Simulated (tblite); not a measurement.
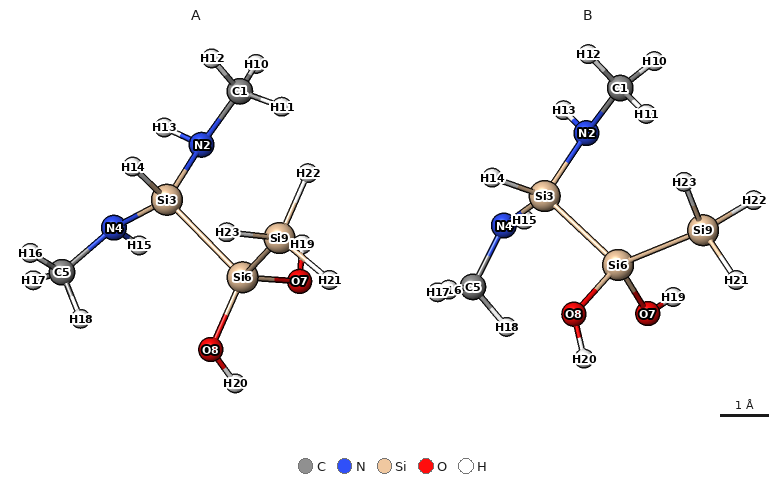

Two geometries of C$_{2}$H$_{14}$N$_{2}$O$_{2}$Si$_{3}$, drawn at one scale. One is the start of a relaxation, the other its converged end. Style: ball-and-stick. Shown at a tilt.

Level of theory: tblite, GFN2-xTB geometry optimisation, gas phase. 

Q: Which of the two is the end point?

A: Structure B is the relaxed one. H23 moves most after the best rigid fit: 1.81 Å. By element the largest moves are H 1.81 Å, O 1.34 Å, Si 0.87 Å, C 0.74 Å, N 0.38 Å. Near-neighbour distances that change, for instance: Si3–Si6 2.363 → 2.315 Å, Si3–N4 1.704 → 1.732 Å, N4–C5 1.470 → 1.443 Å, Si9–H23 1.494 → 1.469 Å. Among the angles between lasting bonds that change: Si3–Si6–Si9 102.9° → 123.1°, Si3–N2–H13 104.1° → 115.1°, Si3–N4–H15 107.7° → 117.3°. Among other motions, groups turn about Si3–Si6 by about 50°, Si6–O7 by about 35°, Si3–N4 by about 25°. The energy falls by 12.8 kcal/mol in 237 geometry steps. The run took 5 s on 1 thread of Arm Neoverse N1, with other jobs on the host.
